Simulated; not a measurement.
**Al18W: geometry relaxation (part 1 of 2)**

- system: Al18W (slab, 19 atoms in the cell)
- method: DFT PBE-D3(BJ), scalar-relativistic, plane waves, PAW, PAW set soft_1, no spin polarisation

The input holds or restrains some coordinates. It belongs to a series of runs on one base structure; here: end point A relaxed. Figures and captions count atoms from 1; the log counts them from 0 in places.

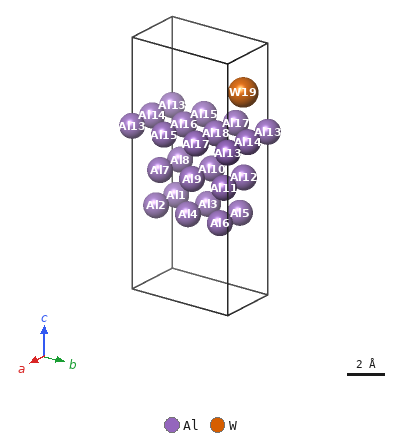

Fig. 1: The starting structure (spheres-only view of the cell of the calculation, with the vacuum cut short, seen slightly off an axis; atoms are numbered from 1 in the order of the input). An atom can appear more than once, as a periodic image.

**Input**
```yaml
crystal:
  lattice:
    - [5.727565, 0.0, 0.0]
    - [4.295674, 7.440325, 0.0]
    - [0.0, 0.0, 17.676537]
  atoms:
    - { symbol: Al, position: [0.1666667, 0.1111111, 0.0565722] }
    - { symbol: Al, position: [0.6666667, 0.1111111, 0.0565722] }
    - { symbol: Al, position: [0.1666667, 0.4444444, 0.0565722] }
    - { symbol: Al, position: [0.6666667, 0.4444444, 0.0565722] }
    - { symbol: Al, position: [0.1666667, 0.7777778, 0.0565722] }
    - { symbol: Al, position: [0.6666667, 0.7777778, 0.0565722] }
    - { symbol: Al, position: [-0.1666667, 0.2222222, 0.1888531] }
    - { symbol: Al, position: [0.3333333, 0.2222222, 0.1888531] }
    - { symbol: Al, position: [-0.1666667, 0.5555556, 0.1888531] }
    - { symbol: Al, position: [0.3333333, 0.5555556, 0.1888531] }
    - { symbol: Al, position: [-0.1666667, 0.8888889, 0.1888531] }
    - { symbol: Al, position: [0.3333333, 0.8888889, 0.1888531] }
    - { symbol: Al, position: [0.0, 0.0, 0.321134] }
    - { symbol: Al, position: [0.5, 0.0, 0.321134] }
    - { symbol: Al, position: [0.0, 0.3333333, 0.321134] }
    - { symbol: Al, position: [0.5, 0.3333333, 0.321134] }
    - { symbol: Al, position: [0.0, 0.6666667, 0.321134] }
    - { symbol: Al, position: [0.5, 0.6666667, 0.321134] }
    - { symbol: W, position: [0.3358475, 0.8838573, 0.4580386] }
basis:
  ecutwfc: 420.0
kpoints:
  mp_grid: { grid: [4, 3, 1] }
hamiltonian:
  xc: pbe
  dispersion: d3bj
  pseudopotentials: { kind: paw, paw: { folder: soft_1 } }
scf:
  occupations: { method: gaussian, width: 0.1 }
  lower_state_search: "off"
relax:
  f_tol: 0.03
  max_steps: 60
  adjacent_minimum: "off"
  constraints: [{ sites: [0, 1, 2, 3, 4, 5] }]
```

Hardware: 2 threads of Arm Neoverse V1, 24 GiB of memory available, shared host.

Command:
```bash
dft run input.yaml --threads 2 --pin off --max-ram 5120MiB --backend cpu --events-out ev --progress --plain --runs-dir out
```

**Log**
```
Engine: dft, aarch64-unknown-linux-gnu
Pseudopotentials: kind: paw
Pseudopotential: Al, paw, valence charge 3, recommended cutoff 420 eV (normal), [file]
Pseudopotential: W, paw, valence charge 14, recommended cutoff 420 eV (normal), [file]
Functional definition: PBE
  parameter kappa = 0.804
  parameter beta = 0.06672455060314922
  exchange = pbe_x(kappa = kappa, mu = beta*pi^2/3)
  correlation = pbe_c(beta = beta)
Crystal: 19 atoms, lattice volume = 753.285 Å³
Basis set: ecut = 420 eV, 14769 PW (Γ), exchange–correlation on 80×120×240 points (8 copies of the dense FFT grid, shifted against one another)
Bands: 53, of which v1, the nominal top of the filled ones, is band 34 counted from 1 (33 counted from 0)
Symmetry: 1 space group operations
Space group: P1 (ITA 1), of the structure as read, at distance tolerance 9.1e-5 Å
k-points: 7 of 12 (time reversal used)
Non-local potential: Al, projectors of the file, l = 0: 2, l = 1: 2, l = 2: 1
Non-local potential: W, projectors of the file, l = 0: 3, l = 1: 2, l = 2: 2, l = 3: 1
PAW form: soft (Blöchl's): semilocal exchange-correlation on the pseudo side does not see the compensation charge
PAW one-centre angular grid: Al, 110 points (default); XC on 64 Gauss nodes
PAW one-centre angular grid: W, 590 points (default); XC on 64 Gauss nodes
Initial density: superposition of atomic densities (neutral atoms: chi_scale 0, normalization atom)
Initial wavefunctions: pseudopotential atomic-orbital guess
Functional: x = pbe(κ = 0.804, μ = 0.2195149727645171), c = pbe(β = 0.06672455060314922)
SCF iter   1: F=—  HF=-20060.307703 eV  |F-HF|=—  |Δ(HF+E_count)|=         —  Δρ=3.72e-2  dr2=1.02e2  ethr=3.10e-3  ⟨swp⟩=9.6  Hψ=2120  notcnv=0
preconditioner: auto → LDOS  [metal: Δε(μ)=0.082 eV  Ē_g=5.836 eV  σ=0.100 eV  W_gap=0.43  n_scr=76 (ndim 8)  ℏωp=10.5 eV  f_vac=0.384  D(μ)=11.05/eV (n_scr^D=52)  β→1.0]
SCF iter   2: F=—  HF=-20056.497420 eV  |F-HF|=—  |Δ(HF+E_count)|=    3.81e0  Δρ=4.29e-2  dr2=8.01e1  ethr=3.10e-3  ⟨swp⟩=4.0  Hψ=903  notcnv=0  defer=68
SCF iter   3: F=—  HF=-20055.103748 eV  |F-HF|=—  |Δ(HF+E_count)|=    1.39e0  Δρ=1.93e-2  dr2=1.58e1  ethr=3.10e-3  ⟨swp⟩=3.0  Hψ=792  notcnv=0  defer=65
SCF iter   4: F=—  HF=-20054.632653 eV  |F-HF|=—  |Δ(HF+E_count)|=   4.71e-1  Δρ=6.59e-3  dr2=1.92e0  ethr=3.10e-3  ⟨swp⟩=2.0  Hψ=396  notcnv=0  defer=65
SCF iter   5: F=—  HF=-20054.577620 eV  |F-HF|=—  |Δ(HF+E_count)|=   5.50e-2  Δρ=2.15e-3  dr2=5.86e-2  ethr=2.83e-3  ⟨swp⟩=1.1  Hψ=325  notcnv=0  defer=65
SCF iter   6: F=—  HF=-20054.577569 eV  |F-HF|=—  |Δ(HF+E_count)|=   5.16e-5  Δρ=1.12e-3  dr2=2.97e-2  ethr=8.62e-5  ⟨swp⟩=2.3  Hψ=500  notcnv=0  defer=59
SCF iter   7: F=—  HF=-20054.577355 eV  |F-HF|=—  |Δ(HF+E_count)|=   2.14e-4  Δρ=3.72e-4  dr2=3.93e-3  ethr=4.37e-5  ⟨swp⟩=1.1  Hψ=315  notcnv=0  defer=59
SCF iter   8: F=—  HF=-20054.577328 eV  |F-HF|=—  |Δ(HF+E_count)|=   2.66e-5  Δρ=1.48e-4  dr2=4.32e-4  ethr=5.78e-6  ⟨swp⟩=1.3  Hψ=386  notcnv=0  defer=59
SCF iter   9: F=—  HF=-20054.577388 eV  |F-HF|=—  |Δ(HF+E_count)|=   5.97e-5  Δρ=6.34e-5  dr2=6.91e-5  ethr=6.36e-7  ⟨swp⟩=2.4  Hψ=503  notcnv=0  defer=59
SCF iter  10: F=—  HF=-20054.577399 eV  |F-HF|=—  |Δ(HF+E_count)|=   1.14e-5  Δρ=6.12e-5  dr2=6.70e-5  ethr=3.31e-8  ⟨swp⟩=5.3  Hψ=1241  notcnv=0
SCF iter  11: F=—  HF=-20054.577398 eV  |F-HF|=—  |Δ(HF+E_count)|=   8.76e-7  Δρ=3.32e-5  dr2=2.26e-5  ethr=9.86e-8  ⟨swp⟩=1.0  Hψ=312  notcnv=0  defer=59
SCF iter  12: F=-20054.577396 eV  HF=-20054.577398 eV  |F-HF|=2.34e-6  |Δ(HF+E_count)|=   2.57e-7  Δρ=1.07e-5  dr2=2.92e-6  ethr=3.31e-8  ⟨swp⟩=4.0  Hψ=914  notcnv=0
SCF 1 converged in 12 iterations: F = -20054.577396 eV  dr2 = 2.92e-6
  greatest PAW one-centre occupation: 0.999 electrons in one spin orbital (limit 2), on the W atom at site 18 (counted from 0), in its partial waves of l = 0
relax step   1: F+E_penalty+E_count = -20054.57739557 eV  Δ(F+E_penalty+E_count) = +0.000e0 eV  max|allowed force component| = 4.241e0 eV/Å  Δτ_max = 0.0000 Å  (12 SCF iters, dr2 threshold 2.25e-5 eV, accepted)
Initial density: handed on by an earlier stage of this run
Initial wavefunctions: those handed on with the density
iter 1 solved again at ethr=1.02e-3 eV; its pass at ethr=3.10e-3 eV (dr2=6.95e-1 eV) is discarded
SCF iter   1: F=—  HF=-20055.615715 eV  |F-HF|=—  |Δ(HF+E_count)|=         —  Δρ=6.57e-3  dr2=7.64e-1  ethr=1.02e-3  ⟨swp⟩=1.0  Hψ=1254  notcnv=0  defer=59
preconditioner: auto → LDOS  [metal: Δε(μ)=0.039 eV  Ē_g=5.494 eV  σ=0.100 eV  W_gap=0.21  n_scr=76 (ndim 8)  ℏωp=10.5 eV  f_vac=0.410  D(μ)=14.61/eV (n_scr^D=86)  β→1.0]
SCF iter   2: F=—  HF=-20055.552694 eV  |F-HF|=—  |Δ(HF+E_count)|=   6.30e-2  Δρ=4.33e-3  dr2=4.55e-1  ethr=1.02e-3  ⟨swp⟩=2.9  Hψ=548  notcnv=0  defer=59
SCF iter   3: F=—  HF=-20055.527660 eV  |F-HF|=—  |Δ(HF+E_count)|=   2.50e-2  Δρ=1.33e-3  dr2=1.74e-2  ethr=6.70e-4  ⟨swp⟩=2.1  Hψ=447  notcnv=0  defer=59
SCF iter   4: F=—  HF=-20055.525112 eV  |F-HF|=—  |Δ(HF+E_count)|=   2.55e-3  Δρ=5.14e-4  dr2=2.62e-3  ethr=2.56e-5  ⟨swp⟩=2.1  Hψ=613  notcnv=0  defer=60
SCF iter   5: F=—  HF=-20055.525062 eV  |F-HF|=—  |Δ(HF+E_count)|=   4.98e-5  Δρ=1.40e-4  dr2=2.22e-4  ethr=3.86e-6  ⟨swp⟩=2.3  Hψ=427  notcnv=0  defer=60
SCF iter   6: F=-20055.525120 eV  HF=-20055.525113 eV  |F-HF|=7.89e-6  |Δ(HF+E_count)|=   5.02e-5  Δρ=4.28e-5  dr2=1.37e-5  ethr=1.47e-7  ⟨swp⟩=3.9  Hψ=1327  notcnv=0
SCF 2 converged in 6 iterations: F = -20055.525120 eV  dr2 = 1.37e-5
relax step   2: F+E_penalty+E_count = -20055.52512050 eV  Δ(F+E_penalty+E_count) = -9.477e-1 eV  max|allowed force component| = 3.743e0 eV/Å  Δτ_max = 0.1949 Å  (6 SCF iters, dr2 threshold 1.00e-4 eV, accepted)
iter 1 solved again at ethr=1.76e-3 eV; its pass at ethr=3.10e-3 eV (dr2=1.20e0 eV) is discarded
SCF iter   1: F=—  HF=-20056.332799 eV  |F-HF|=—  |Δ(HF+E_count)|=         —  Δρ=7.75e-3  dr2=1.34e0  ethr=1.76e-3  ⟨swp⟩=1.0  Hψ=1325  notcnv=0  defer=59
preconditioner: auto → LDOS  [metal: Δε(μ)=0.068 eV  Ē_g=5.551 eV  σ=0.100 eV  W_gap=0.36  n_scr=76 (ndim 8)  ℏωp=10.5 eV  f_vac=0.417  D(μ)=13.01/eV (n_scr^D=70)  β→1.0]
SCF iter   2: F=—  HF=-20056.257617 eV  |F-HF|=—  |Δ(HF+E_count)|=   7.52e-2  Δρ=4.77e-3  dr2=6.12e-1  ethr=1.76e-3  ⟨swp⟩=2.3  Hψ=529  notcnv=0  defer=59
SCF iter   3: F=—  HF=-20056.207671 eV  |F-HF|=—  |Δ(HF+E_count)|=   4.99e-2  Δρ=1.04e-3  dr2=1.94e-2  ethr=9.00e-4  ⟨swp⟩=2.0  Hψ=480  notcnv=0  defer=59
SCF iter   4: F=—  HF=-20056.204360 eV  |F-HF|=—  |Δ(HF+E_count)|=   3.31e-3  Δρ=2.57e-4  dr2=1.15e-3  ethr=2.85e-5  ⟨swp⟩=2.0  Hψ=624  notcnv=0  defer=64
SCF iter   5: F=—  HF=-20056.204579 eV  |F-HF|=—  |Δ(HF+E_count)|=   2.19e-4  Δρ=9.59e-5  dr2=1.27e-4  ethr=1.69e-6  ⟨swp⟩=2.6  Hψ=500  notcnv=0  defer=64
SCF iter   6: F=-20056.204590 eV  HF=-20056.204600 eV  |F-HF|=1.06e-5  |Δ(HF+E_count)|=   2.17e-5  Δρ=4.26e-5  dr2=2.27e-5  ethr=1.47e-7  ⟨swp⟩=3.1  Hψ=1330  notcnv=0
[...]
relax step   3: F+E_penalty+E_count = -20056.20458977 eV  Δ(F+E_penalty+E_count) = -6.795e-1 eV  max|allowed force component| = 1.921e0 eV/Å  Δτ_max = 0.1950 Å  (6 SCF iters, dr2 threshold 1.00e-4 eV, accepted)
preconditioner: auto → LDOS  [metal: Δε(μ)=0.066 eV  Ē_g=5.608 eV  σ=0.100 eV  W_gap=0.36  n_scr=76 (ndim 8)  ℏωp=10.5 eV  f_vac=0.425  D(μ)=11.58/eV (n_scr^D=60)  β→1.0]
relax step   4: F+E_penalty+E_count = -20056.48933824 eV  Δ(F+E_penalty+E_count) = -2.847e-1 eV  max|allowed force component| = 3.145e-1 eV/Å  Δτ_max = 0.1967 Å  (6 SCF iters, dr2 threshold 1.00e-4 eV, accepted)
preconditioner: auto → LDOS  [metal: Δε(μ)=0.051 eV  Ē_g=5.669 eV  σ=0.100 eV  W_gap=0.28  n_scr=76 (ndim 8)  ℏωp=10.5 eV  f_vac=0.434  D(μ)=12.25/eV (n_scr^D=66)  β→1.0]
relax step   5: F+E_penalty+E_count = -20056.63906150 eV  Δ(F+E_penalty+E_count) = -1.497e-1 eV  max|allowed force component| = 1.580e-1 eV/Å  Δτ_max = 0.1942 Å  (7 SCF iters, dr2 threshold 6.18e-6 eV, accepted)
preconditioner: auto → LDOS  [metal: Δε(μ)=0.061 eV  Ē_g=5.664 eV  σ=0.100 eV  W_gap=0.33  n_scr=76 (ndim 8)  ℏωp=10.5 eV  f_vac=0.436  D(μ)=11.00/eV (n_scr^D=52)  β→1.0]
relax step   6: F+E_penalty+E_count = -20056.70270671 eV  Δ(F+E_penalty+E_count) = -6.365e-2 eV  max|allowed force component| = 1.728e-1 eV/Å  Δτ_max = 0.1944 Å  (8 SCF iters, dr2 threshold 1.56e-6 eV, accepted)
preconditioner: auto → LDOS  [metal: Δε(μ)=0.017 eV  Ē_g=5.639 eV  σ=0.100 eV  W_gap=0.09  n_scr=76 (ndim 8)  ℏωp=10.5 eV  f_vac=0.433  D(μ)=11.18/eV (n_scr^D=52)  β→1.0]
relax step   7: F+E_penalty+E_count = -20056.75550284 eV  Δ(F+E_penalty+E_count) = -5.280e-2 eV  max|allowed force component| = 2.950e-1 eV/Å  Δτ_max = 0.1943 Å  (6 SCF iters, dr2 threshold 7.54e-6 eV, accepted)
preconditioner: auto → LDOS  [metal: Δε(μ)=0.037 eV  Ē_g=5.612 eV  σ=0.100 eV  W_gap=0.21  n_scr=76 (ndim 8)  ℏωp=10.5 eV  f_vac=0.431  D(μ)=9.84/eV (n_scr^D=44)  β→1.0]
relax step   8: F+E_penalty+E_count = -20056.84228869 eV  Δ(F+E_penalty+E_count) = -8.679e-2 eV  max|allowed force component| = 3.747e-1 eV/Å  Δτ_max = 0.2000 Å  (5 SCF iters, dr2 threshold 8.70e-5 eV, accepted)
preconditioner: auto → LDOS  [metal: Δε(μ)=0.057 eV  Ē_g=5.619 eV  σ=0.100 eV  W_gap=0.30  n_scr=76 (ndim 8)  ℏωp=10.5 eV  f_vac=0.429  D(μ)=9.25/eV (n_scr^D=42)  β→1.0]
relax step   9: F+E_penalty+E_count = -20056.90432787 eV  Δ(F+E_penalty+E_count) = -6.204e-2 eV  max|allowed force component| = 1.431e-1 eV/Å  Δτ_max = 0.1603 Å  (5 SCF iters, dr2 threshold 1.00e-4 eV, accepted)
preconditioner: auto → LDOS  [metal: Δε(μ)=0.029 eV  Ē_g=5.626 eV  σ=0.100 eV  W_gap=0.16  n_scr=76 (ndim 8)  ℏωp=10.5 eV  f_vac=0.431  D(μ)=9.73/eV (n_scr^D=44)  β→1.0]
relax step  10: F+E_penalty+E_count = -20056.94095728 eV  Δ(F+E_penalty+E_count) = -3.663e-2 eV  max|allowed force component| = 1.134e-1 eV/Å  Δτ_max = 0.2000 Å  (6 SCF iters, dr2 threshold 2.99e-6 eV, accepted)
preconditioner: auto → LDOS  [metal: Δε(μ)=0.068 eV  Ē_g=5.617 eV  σ=0.100 eV  W_gap=0.36  n_scr=76 (ndim 8)  ℏωp=10.5 eV  f_vac=0.432  D(μ)=9.81/eV (n_scr^D=44)  β→1.0]
relax step  11: F+E_penalty+E_count = -20056.95999954 eV  Δ(F+E_penalty+E_count) = -1.904e-2 eV  max|allowed force component| = 1.348e-1 eV/Å  Δτ_max = 0.1973 Å  (7 SCF iters, dr2 threshold 1.87e-6 eV, accepted)
preconditioner: auto → LDOS  [metal: Δε(μ)=0.033 eV  Ē_g=5.636 eV  σ=0.100 eV  W_gap=0.18  n_scr=76 (ndim 8)  ℏωp=10.5 eV  f_vac=0.434  D(μ)=9.58/eV (n_scr^D=42)  β→1.0]
relax step  12: F+E_penalty+E_count = -20056.96512951 eV  Δ(F+E_penalty+E_count) = -5.130e-3 eV  max|allowed force component| = 8.754e-2 eV/Å  Δτ_max = 0.0555 Å  (6 SCF iters, dr2 threshold 1.14e-5 eV, accepted)
preconditioner: auto → LDOS  [metal: Δε(μ)=0.040 eV  Ē_g=5.631 eV  σ=0.100 eV  W_gap=0.22  n_scr=76 (ndim 8)  ℏωp=10.5 eV  f_vac=0.433  D(μ)=9.64/eV (n_scr^D=42)  β→1.0]
relax step  13: F+E_penalty+E_count = -20056.96617723 eV  Δ(F+E_penalty+E_count) = -1.048e-3 eV  max|allowed force component| = 1.795e-2 eV/Å  Δτ_max = 0.0300 Å  (5 SCF iters, dr2 threshold 3.23e-6 eV, accepted)
preconditioner: auto → LDOS  [metal: Δε(μ)=0.044 eV  Ē_g=5.631 eV  σ=0.100 eV  W_gap=0.25  n_scr=76 (ndim 8)  ℏωp=10.5 eV  f_vac=0.433  D(μ)=9.61/eV (n_scr^D=42)  β→1.0]
relax step  14: F+E_penalty+E_count = -20056.96617759 eV  Δ(F+E_penalty+E_count) = -3.630e-7 eV  max|allowed force component| = 1.843e-2 eV/Å  Δτ_max = 0.0000 Å  (3 SCF iters, accepted)
```

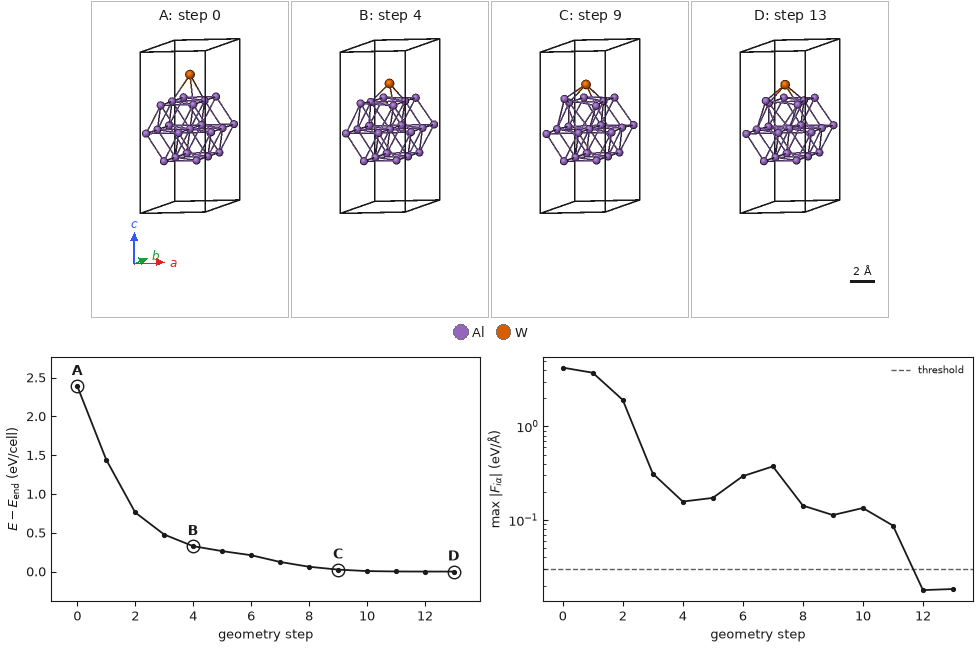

Fig. 2: Frames of the restrained relaxation (ball-and-stick view of the cell of the calculation, with the vacuum cut short (origin shifted), seen slightly off an axis) above the curves, on which the letters mark them (the first geometry is step 0 here and step 1 in the log).

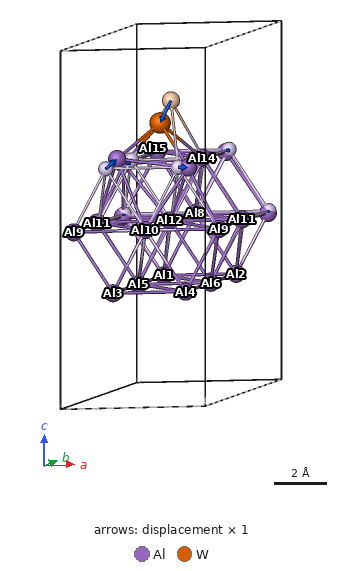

Fig. 3: Start (faint) and end (solid) with the displacements as blue arrows, at true length (ball-and-stick view of the cell of the calculation, with the vacuum cut short (origin shifted), seen slightly off an axis). The largest move is that of W19, 0.97 Å. Largest moves by element: W 0.97 Å, Al 0.64 Å. The cell stays as it was. Among the contacts that change: Al17–W19 4.078 → 2.648 Å, Al13–Al18 2.864 → 3.576 Å, Al9–Al17 2.864 → 3.470 Å, Al15–Al17 2.864 → 3.394 Å. New near contacts form: Al17–W19 (4.08 → 2.65 Å). Among the angles that change: Al13–W19–Al18 58.6° → 93.6°, Al13–W19–Al14 58.3° → 76.1°, Al14–W19–Al18 58.6° → 68.8°. After 13 geometry steps the energy has fallen by 2.389 eV per cell of the calculation. Largest force component left free by the constraints: 4.2 eV/Å at the start, 0.018 eV/Å at the end. (Atoms are counted from 1 in the order of the input.)

```
Free energy (F): -20056.966178 eV
Harris-Foulkes:  -20056.966178 eV  (|F-HF|=7.37e-9)
Internal energy: -20056.918135 eV  (E = F + TS)
E sigma→0 (E₀):  -20056.942156 eV
Entropy (-TS):   -0.048043 eV (-2.529 meV/atom)
Fermi energy:    1.380368 eV
[...]
--- Per-component energies (eV) ---
  E_band       = -507.641434
  E_kinetic    = 811.157659
  E_local      = -9941.677938  (includes V_loc(G=0)·N_el)
  E_nonlocal   = 160.123933
  E_hartree    = 4713.269907
  E_xc         = -932.364349
  E_vxc        = -737.681431  (∫ρ·V_xc dr)
  E_paw        = -17027.767024  (= ΣΔE_a)
  E_vpaw       = -226.111375  (= ΣTr[D̂ρ^β])
  E_aug_tail   = 0.000117  (compensation charges beyond the density's cutoff)
  E_ewald      = 2164.947443
  E_disp       = -4.607883  (pairwise vdW)
  E_smearing   = -0.048043  (= −TS)
  E_closure    = -0.000000  (closes the sum)
  Σ components = -20056.966178   (vs F -20056.966178, Δ=0.00e0)
--- Forces (eV/Å), atoms counted from 1 ---
  atom   1  Al     0.08189689     0.02621473    -0.05159303
  atom   2  Al    -0.10800226    -0.00834163     0.00783440
  atom   3  Al     0.10143109    -0.04170407     0.06382778
  atom   4  Al    -0.11145786     0.07953827    -0.03610113
  atom   5  Al     0.01733473    -0.08648346    -0.01495575
  atom   6  Al     0.01531831     0.02977595     0.02067827
  atom   7  Al    -0.00145935    -0.00126633     0.00289056
  atom   8  Al    -0.00163336     0.00054543     0.00028943
  atom   9  Al    -0.00005896     0.00498722     0.00216521
  atom  10  Al    -0.00215796     0.00308045    -0.00158054
  atom  11  Al     0.00053409     0.00010392    -0.00141898
  atom  12  Al     0.00165097    -0.00099592     0.00420446
  atom  13  Al     0.00356122    -0.00782093     0.00289024
  atom  14  Al    -0.00326725    -0.00460894     0.00883403
  atom  15  Al     0.00258269    -0.00534006     0.00407089
  atom  16  Al     0.00246391    -0.01304303    -0.00028921
  atom  17  Al    -0.00084780     0.00586484    -0.00152460
  atom  18  Al    -0.00164844     0.01401569     0.00824671
  atom  19  W      0.00381178     0.00545605    -0.01842623
  max |Σ_I F_I| component: 5.24e-5 eV/Å
--- Relaxed structure (14 steps of the walk, 14 accepted, 0 SCFs on fresh bases) ---
  F+E_penalty+E_count = -20056.96617759 eV   max|allowed force component| = 1.843e-2 eV/Å
  atoms:
    - { symbol: Al, position: [0.16666670000000003, 0.11111109999999999, 0.056572199999999996] }
    - { symbol: Al, position: [0.6666667000000001, 0.11111109999999999, 0.056572199999999996] }
    - { symbol: Al, position: [0.16666670000000006, 0.44444439999999996, 0.056572199999999996] }
    - { symbol: Al, position: [0.6666667000000001, 0.44444439999999996, 0.056572199999999996] }
    - { symbol: Al, position: [0.16666670000000006, 0.7777778, 0.056572199999999996] }
    - { symbol: Al, position: [0.6666667000000002, 0.7777778, 0.056572199999999996] }
    - { symbol: Al, position: [-0.17504344536631386, 0.22570311547269553, 0.18366480227116305] }
    - { symbol: Al, position: [0.3249877251120735, 0.22172448478790913, 0.18723449708572384] }
    - { symbol: Al, position: [-0.1615520319113234, 0.5537108169718836, 0.18788911575835937] }
    - { symbol: Al, position: [0.32994542917402403, 0.5589946108397443, 0.18925028047150158] }
    - { symbol: Al, position: [-0.1757432171245824, 0.885495470506695, 0.1898172616048065] }
    - { symbol: Al, position: [0.3227195353580048, 0.8892260417885322, 0.1911270190183431] }
    - { symbol: Al, position: [-0.07064613270217981, 0.038131102417717215, 0.3102246877527531] }
    - { symbol: Al, position: [0.4896243994635884, -0.000776767944304571, 0.32260614947164706] }
    - { symbol: Al, position: [0.010399617691716961, 0.3225485493190566, 0.32031786169347304] }
    - { symbol: Al, position: [0.47139567715010977, 0.34936424495836155, 0.31470902272091117] }
    - { symbol: Al, position: [0.06214738759300775, 0.6969862289741072, 0.3407987631116747] }
    - { symbol: Al, position: [0.5807154607520189, 0.6441000294298652, 0.3214423103659493] }
    - { symbol: W, position: [0.2633655840767922, 0.8788321934454526, 0.4087738282599255] }
```
